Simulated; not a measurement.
# LuPdO2 in the infinite layer structure: does it carry moments?

Aim: find out whether LuPdO2 in the infinite layer structure keeps magnetic moments.

Program: an electronic-structure code. Level of theory: PBE with U = 2.1 eV on Pd d, ortho-atomic projectors; plane waves, U on orthogonalised atomic orbitals unless named otherwise, collinear spin, no spin–orbit coupling. Results are calculated unless marked as measured.

## Step 1: The structure

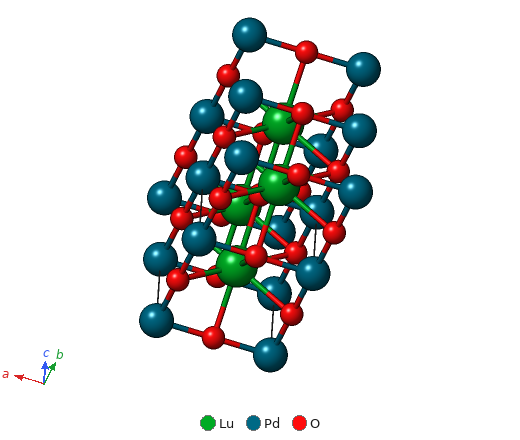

The cell as given, from a free direction (lutetium green, palladium blue, oxygen red). 1×2×2 cells are drawn. Some periodic images of atoms are drawn too.

This cell was built for the study (infinite layer prototype, lattice guessed from radii), not taken from an experiment; the compound need not form in this structure.

The cell was relaxed beforehand under PBEsol with U = 1.8 eV on Pd d, ortho-atomic projectors, from parallel moments.

## Step 2: A first run with parallel moments

One run in the crystal's own cell, under PBE with U = 2.1 eV on Pd d, ortho-atomic projectors, shows which elements keep a moment. Transition or f elements with 0.3 μB or more enter the spin model; moments induced on other atoms do not.

input.yaml

```yaml
crystal:
  lattice:
    - [4.054819234, 0.0, 0.0]
    - [0.0, 4.054819234, 0.0]
    - [0.0, 0.0, 2.97440976]
  atoms:
    - { symbol: Lu, position: [0.5, 0.5, 0.5] }
    - { symbol: Pd, position: [0.0, 0.0, 0.0], spin: 1.0 }
    - { symbol: O, position: [0.5, 0.0, 0.0] }
    - { symbol: O, position: [0.0, 0.5, 0.0] }
magnetization:
  spin_polarized: true
kpoints:
  mp_grid: { grid: [6, 6, 9] }
hamiltonian:
  xc: pbe
  hubbard:
    sites: [{ species: Pd, l: d, u_eff: 2.1 }]
    projectors: ortho-atomic
scf:
  occupations: { method: fermi_dirac, width: 0.05 }
output:
  eigenvalues: true
```

Started as:

```
> dft run input.yaml --threads 4 --pin off --max-ram 8192MiB --backend cpu --events-out ev --progress --plain --runs-dir out
```

Numbers of over 12 decimals in the logs are rounded to 6 here.

What it wrote:

```text
Engine: dft, aarch64-unknown-linux-gnu
Pseudopotentials: kind: paw
Pseudopotential: Lu, paw, valence charge 25, recommended cutoff 420 eV (normal), Lu.paw
Pseudopotential: Pd, paw, valence charge 18, recommended cutoff 420 eV (normal), Pd.paw
Pseudopotential: O, paw, valence charge 6, recommended cutoff 420 eV (normal), O.paw
Functional definition: PBE
  parameter kappa = 0.804
  parameter beta = 0.066725
  exchange = pbe_x(kappa = kappa, mu = beta*pi^2/3)
  correlation = pbe_c(beta = beta)
Crystal: 4 atoms, lattice volume = 48.904 Å³
Basis set: ecut = 420 eV, 953 PW (Γ)
Bands: 34, of which v1, the nominal top of the filled ones, is band 28 counted from 1 (27 counted from 0)
Symmetry: 16 space group operations
Space group: P4/mmm (ITA 123), of the structure as read, at distance tolerance 3.7e-5 Å
Magnetic group: BNS 123.339 (UNI 999), of the structure as read, at distance tolerance 3.7e-5 Å
k-points: 50 of 324
Non-local potential: Lu, projectors of the file, l = 0: 3, l = 1: 2, l = 2: 2, l = 3: 3
Non-local potential: Pd, projectors of the file, l = 0: 2, l = 1: 2, l = 2: 2, l = 3: 1
Non-local potential: O, projectors of the file, l = 0: 2, l = 1: 2, l = 2: 1
PAW form: soft (Blöchl's): semilocal exchange-correlation on the pseudo side does not see the compensation charge
PAW one-centre angular grid: Lu, 590 points (default); XC on 64 Gauss nodes
PAW one-centre angular grid: Pd, 590 points (default); XC on 64 Gauss nodes
PAW one-centre angular grid: O, 110 points (default); XC on 64 Gauss nodes
Initial density: superposition of atomic densities (chi_scale 0.1, normalization cell, long waves kept (reshape's long-wave potential 0.01 eV rms))
Starting moments: Σ|m| = 1 μB on 1 of 4 sites
Initial wavefunctions: pseudopotential atomic-orbital guess
Functional: x = pbe(κ = 0.804, μ = 0.219515), c = pbe(β = 0.066725)
SCF iter   1: F=—  HF=-22849.450330 eV  |F-HF|=—  |Δ(HF+E_count)|=         —  Δρ=1.61e-1 (↑1.61e-1 ↓1.44e-1)  dr2=9.35e1  dr2_m=8.29e-2  M=0.713 μB ∫|m|=0.969 μB  β_m=0.30  ethr=3.10e-3  ⟨swp⟩=5.5  Hψ=15447  notcnv=0
preconditioner: auto → Kerker (q_TF=auto, 2.782 Å⁻¹)  [metal: Δε(μ)=0.003 eV  Ē_g=14.197 eV  σ=0.050 eV  W_gap=0.01  n_scr=18 (ndim 8)  ℏωp=35.6 eV  f_vac=0.000  D(μ)=3.73/eV (n_scr^D=38)]
spin=Collinear: Kerker preconditioning applied to the charge; magnetization (m = ρ↑ − ρ↓) channel mixes plain (no charge-response kernel on spin).
SCF iter   2: F=—  HF=-22841.757383 eV  |F-HF|=—  |Δ(HF+E_count)|=    7.69e0  Δρ=4.96e-2 (↑4.72e-2 ↓4.96e-2)  dr2=4.18e0  dr2_m=3.21e-1  M=0.212 μB ∫|m|=0.328 μB  β_m=0.30  ethr=3.10e-3  ⟨swp⟩=4.2  Hψ=10089  notcnv=0  defer=20
[...]
iter 16 did not close the SCF: its close was put off for a magnetic moment that had not settled (scf_convergence_deferred on its scf_iter line)
SCF iter  16: F=-22840.869194 eV  HF=-22840.869194 eV  |F-HF|=1.28e-9  |Δ(HF+E_count)|=   3.12e-9  Δρ=2.09e-6 (↑2.09e-6 ↓9.89e-7)  dr2=2.95e-9  dr2_m=6.63e-10  M=-0.000 μB ∫|m|=0.000 μB  β_m=0.95  ethr=6.49e-11  ⟨swp⟩=2.2  Hψ=12439  notcnv=0
SCF iter  17: F=-22840.869194 eV  HF=-22840.869194 eV  |F-HF|=1.78e-10  |Δ(HF+E_count)|=  5.09e-11  Δρ=4.24e-7 (↑4.24e-7 ↓3.88e-7)  dr2=8.14e-11  dr2_m=4.80e-11  M=-0.000 μB ∫|m|=0.000 μB  ethr=5.37e-12  ⟨swp⟩=2.9  Hψ=12344  notcnv=0
SCF 1 converged in 17 iterations: F = -22840.869194 eV  dr2 = 8.14e-11
[...]
WARN: the starting moments were not kept: the SCF closed with an absolute magnetisation of 7.3e-6 μB, where they sum to 1 μB in size (1 site). That is at most 0.1 of that sum. Measured as dr2_m measures the in/out step, that magnetisation stands 1.0e-11 eV from none, at or under the dr2_threshold of 1.0e-7 eV: it is no larger than a step whose dr2_m would equal this threshold. The system may hold no moment; this SCF  [...]
SCF converged after 17 iterations
Magnetization: -0.0000 μB (27.5000 up, 27.5000 down)
Absolute magnetization: 0.0000 μB (∫|ρ↑−ρ↓|, with the PAW one-centre terms)
Spin contamination: 0.0000 ħ² per cell (⟨S²⟩ above its minimum at these occupations)
Per-site moments (μB) at R_I (Å): [(-7.639773812418112e-7, 1.037187), (-1.8907074962376328e-6, 0.836306), (9.579039832834654e-7, 0.836306), (9.579039830542937e-7, 0.836306)]
Free energy (F): -22840.869194 eV
Harris-Foulkes:  -22840.869194 eV  (|F-HF|=1.78e-10)
Internal energy: -22840.865075 eV  (E = F + TS)
E sigma→0 (E₀):  -22840.867135 eV
Entropy (-TS):   -0.004119 eV (-1.030 meV/atom)
Fermi energy:    18.073386 eV
--- Per-component energies (eV) ---
  E_band       = -28.918483
  E_kinetic    = 1285.407781
  E_local      = -8444.189498  (includes V_loc(G=0)·N_el)
  E_nonlocal   = 892.228385
  E_hartree    = 3476.380108
  E_xc         = -535.846522
  E_vxc        = -660.304905  (∫ρ·V_xc dr)
  E_hubbard    = 0.764996  (on-site DFT+U / exact-exchange correction)
  E_vhub       = -7.931607  (the Hubbard potential's part of the band-sum identity)
  E_paw        = -11440.530285  (= ΣΔE_a)
  E_vpaw       = -46.893759  (= ΣTr[D̂ρ^β])
  E_aug_tail   = 0.005074  (compensation charges beyond the density's cutoff)
  E_ewald      = -8075.085115
  E_smearing   = -0.004119  (= −TS)
  E_closure    = -0.000000  (closes the sum)
  Σ components = -22840.869194   (vs F -22840.869194, Δ=0.00e0)
--- Band table (eV; the first three rows and the last of 100) ---
  k-point 0 ↑: bands = [... 24 lower, 14.5586, 14.5586, 14.5863, 16.0779, 16.6885, 18.6806, 21.1067, 21.4398, ... 2 higher]
  k-point 1 ↑: bands = [... 24 lower, 14.1809, 14.4330, 14.4330, 16.0939, 17.2876, 19.0190, 21.4253, 21.5457, ... 2 higher]
  k-point 2 ↑: bands = [... 24 lower, 14.1381, 14.1381, 14.5619, 16.1244, 18.9614, 19.7679, 21.3831, 22.4963, ... 2 higher]
  k-point 49 ↓: bands = [... 24 lower, 15.9279, 16.3743, 16.6213, 18.1853, 20.0961, 20.0961, 20.9650, 21.5211, ... 2 higher]
Occupation matrices written to <dir>
```

It took 4.6 s on 4 threads of Arm Neoverse V2, shared host; peak memory 0.46 GiB; 17 s of CPU time.

No atom keeps a moment above 0.05 μB.

The run ends non-magnetic; no element reaches 0.3 μB.

## Step 3: Parallel start

The parallel start is run again with a narrower occupation width, which is kinder to small moments.

input.yaml: that of step 2 with these lines changed.

```diff
@@ -20,3 +20,3 @@
 scf:
-  occupations: { method: fermi_dirac, width: 0.05 }
+  occupations: { method: fermi_dirac, width: 0.04 }
 output:
```

What it wrote:

```text
[...]
Crystal: 4 atoms, lattice volume = 48.904 Å³
Basis set: ecut = 420 eV, 953 PW (Γ)
Bands: 34, of which v1, the nominal top of the filled ones, is band 28 counted from 1 (27 counted from 0)
[... 1 set-up line left out ...]
[...]
k-points: 50 of 324
[...]
Starting moments: Σ|m| = 1 μB on 1 of 4 sites
[...]
SCF iter   1: F=—  HF=-22849.444841 eV  |F-HF|=—  |Δ(HF+E_count)|=         —  Δρ=1.60e-1 (↑1.60e-1 ↓1.44e-1)  dr2=9.35e1  dr2_m=8.14e-2  M=0.722 μB ∫|m|=0.974 μB  β_m=0.30  ethr=3.10e-3  ⟨swp⟩=5.5  Hψ=15511  notcnv=0
[...]
SCF iter  17: F=-22840.868495 eV  HF=-22840.868495 eV  |F-HF|=2.15e-10  |Δ(HF+E_count)|=  9.31e-10  Δρ=3.84e-7 (↑3.68e-7 ↓3.84e-7)  dr2=1.29e-10  dr2_m=3.79e-11  M=0.000 μB ∫|m|=0.000 μB  ethr=5.23e-12  ⟨swp⟩=2.2  Hψ=12524  notcnv=0
SCF 1 converged in 17 iterations: F = -22840.868495 eV  dr2 = 1.29e-10
[...]
SCF converged after 17 iterations
Magnetization: 0.0000 μB (27.5000 up, 27.5000 down)
Absolute magnetization: 0.0000 μB (∫|ρ↑−ρ↓|, with the PAW one-centre terms)
[...]
Per-site moments (μB) at R_I (Å): [(3.3106537477031915e-7, 1.037187), (-1.6878403107402258e-6, 0.836306), (7.393502146118734e-7, 0.836306), (7.393502146114751e-7, 0.836306)]
Free energy (F): -22840.868495 eV
[...]
Internal energy: -22840.866165 eV  (E = F + TS)
E sigma→0 (E₀):  -22840.867330 eV
Entropy (-TS):   -0.002330 eV (-0.583 meV/atom)
Fermi energy:    18.068518 eV
[...]
--- Band table (eV; the first three rows and the last of 100) ---
  k-point 0 ↑: bands = [... 24 lower, 14.5564, 14.5564, 14.5863, 16.0760, 16.6908, 18.6799, 21.1074, 21.4404, ... 2 higher]
  k-point 1 ↑: bands = [... 24 lower, 14.1809, 14.4309, 14.4309, 16.0921, 17.2900, 19.0184, 21.4259, 21.5464, ... 2 higher]
  k-point 2 ↑: bands = [... 24 lower, 14.1363, 14.1363, 14.5602, 16.1225, 18.9638, 19.7673, 21.3838, 22.4970, ... 2 higher]
  k-point 49 ↓: bands = [... 24 lower, 15.9265, 16.3730, 16.6199, 18.1843, 20.0978, 20.0978, 20.9636, 21.5219, ... 2 higher]
Occupation matrices written to <dir>
```

The job ended after 4.5 s (4 threads; peak memory 0.46 GiB; 17 s of CPU time).

No atom keeps a moment above 0.05 μB.

The run ends non-magnetic.

## Step 4: Compensated q=(1/2,1/2,0) +− start

Some crystals lose a parallel moment but keep an opposed one, so this pattern is tried.

input.yaml, the sections that differ from step 3:

```yaml
crystal:
  lattice:
    - [8.109638468, 0.0, 0.0]
    - [4.054819234, 4.054819234, 0.0]
    - [0.0, 0.0, 2.97440976]
  atoms:
    - { symbol: Lu, position: [0.0, 0.5, 0.5] }
    - { symbol: Lu, position: [0.5, 0.5, 0.5] }
    - { symbol: Pd, position: [0.0, 0.0, 0.0], spin: 1.0 }
    - { symbol: Pd, position: [0.5, 0.0, 0.0], spin: -1.0 }
    - { symbol: O, position: [0.25, 0.0, 0.0] }
    - { symbol: O, position: [0.75, 0.0, 0.0] }
    - { symbol: O, position: [0.75, 0.5, 0.0] }
    - { symbol: O, position: [0.25, 0.5, 0.0] }
output:
  eigenvalues: true
  write_density: true
  write_potential: true
  elf: true
  volumetric_format: npy
# magnetization, kpoints, hamiltonian, scf: as in step 3
```

What it wrote:

```text
[...]
Crystal: 8 atoms, lattice volume = 97.808 Å³
Basis set: ecut = 420 eV, 1901 PW (Γ)
Bands: 68, of which v1, the nominal top of the filled ones, is band 55 counted from 1 (54 counted from 0)
[... 1 set-up line left out ...]
[...]
k-points: 50 of 324
[...]
Starting moments: Σ|m| = 2 μB on 2 of 8 sites
[...]
k-point 1 ↑: bands = [... 51 lower, 15.7431, 16.1473, 16.3758, 16.3758, 17.2280, 19.0355, 19.4986, 20.9873, ... 9 higher]
  k-point 2 ↑: bands = [... 51 lower, 16.0288, 16.1779, 16.2224, 16.2224, 18.9027, 19.7833, 20.5460, 20.7549, ... 9 higher]
  k-point 49 ↓: bands = [... 51 lower, 15.4278, 16.8438, 16.8438, 18.8919, 18.8919, 19.9728, 19.9728, 21.3146, ... 9 higher]
Occupation matrices written to <dir>
[key lines of the parts left out:]
SCF converged after 19 iterations
Magnetization: 0.0000 μB (55.0000 up, 55.0000 down)
Free energy (F): -45681.721344 eV
Fermi energy:    17.966039 eV
```

The job ended after 65 s (4 threads; peak memory 2.3 GiB; 4.2 min of CPU time).

No atom keeps a moment above 0.05 μB.

The run ends non-magnetic.

## Step 5: Compensated q=(0,1/2,0) +− start

Some crystals lose a parallel moment but keep an opposed one, so this pattern is tried.

This run holds the same structure in another cell (a 8.110 → 4.055 Å, b 5.734 → 8.110 Å, γ 45.0 → 90.0°).

input.yaml, the sections that differ from step 4:

```yaml
crystal:
  lattice:
    - [4.054819234, 0.0, 0.0]
    - [0.0, 8.109638468, 0.0]
    - [0.0, 0.0, 2.97440976]
  atoms:
    - { symbol: Lu, position: [0.5, 0.25, 0.5] }
    - { symbol: Lu, position: [0.5, 0.75, 0.5] }
    - { symbol: Pd, position: [0.0, 0.0, 0.0], spin: 1.0 }
    - { symbol: Pd, position: [0.0, 0.5, 0.0], spin: -1.0 }
    - { symbol: O, position: [0.5, 0.0, 0.0] }
    - { symbol: O, position: [0.5, 0.5, 0.0] }
    - { symbol: O, position: [0.0, 0.25, 0.0] }
    - { symbol: O, position: [0.0, 0.75, 0.0] }
kpoints:
  mp_grid: { grid: [6, 3, 9] }
output:
  eigenvalues: true
# magnetization, hamiltonian, scf: as in step 4
```

What it wrote:

```text
[...]
Crystal: 8 atoms, lattice volume = 97.808 Å³
Basis set: ecut = 420 eV, 1895 PW (Γ)
Bands: 68, of which v1, the nominal top of the filled ones, is band 55 counted from 1 (54 counted from 0)
Symmetry: 8 space group operations
[...]
k-points: 40 of 162
[...]
Starting moments: Σ|m| = 2 μB on 2 of 8 sites
[...]
k-point 1 ↑: bands = [... 51 lower, 14.4643, 15.7804, 16.0921, 16.4088, 17.2900, 17.4912, 18.4545, 19.0184, ... 9 higher]
  k-point 2 ↑: bands = [... 51 lower, 14.5602, 15.6678, 16.0950, 16.1225, 17.6247, 18.9638, 19.7673, 19.8817, ... 9 higher]
  k-point 39 ↓: bands = [... 51 lower, 16.1694, 16.5855, 16.8704, 18.6359, 19.0044, 19.8864, 20.0383, 20.6279, ... 9 higher]
Occupation matrices written to <dir>
[key lines of the parts left out:]
SCF converged after 18 iterations
Magnetization: 0.0000 μB (55.0000 up, 55.0000 down)
Free energy (F): -45681.736991 eV
Fermi energy:    18.068530 eV
```

Elapsed: 8.9 s, on 4 threads; peak memory 0.76 GiB.

No atom keeps a moment above 0.05 μB.

The run ends non-magnetic.

## Step 6: What came out

- start “parallel +”: non-magnetic
- start “compensated q=(1/2,1/2,0) +−”: non-magnetic
- start “compensated q=(0,1/2,0) +−”: non-magnetic

What this shows: LuPdO2 in the infinite layer structure keeps no moment at this level from any start that finished. The cell was built from a prototype and relaxed; a distortion that needs a larger cell, or another structure that the compound may prefer, is not captured.

[Logs and program files are shortened in this print: banners, set-up blocks, solver, clock and traceback lines can be left out without a mark of their own.]

[Logs are printed without paths, hosts, clocks, repeated set-up lines and the standing remarks that a program may print on its own settings, such as how far it seeks lower states.]

[Hosts, paths, dates, database ids (printed as entryN), source tags and the programs' standing remarks are cut or masked in the printed files.]

[Where a cell is said to come from a database of computed structures, the database is the Materials Project.]
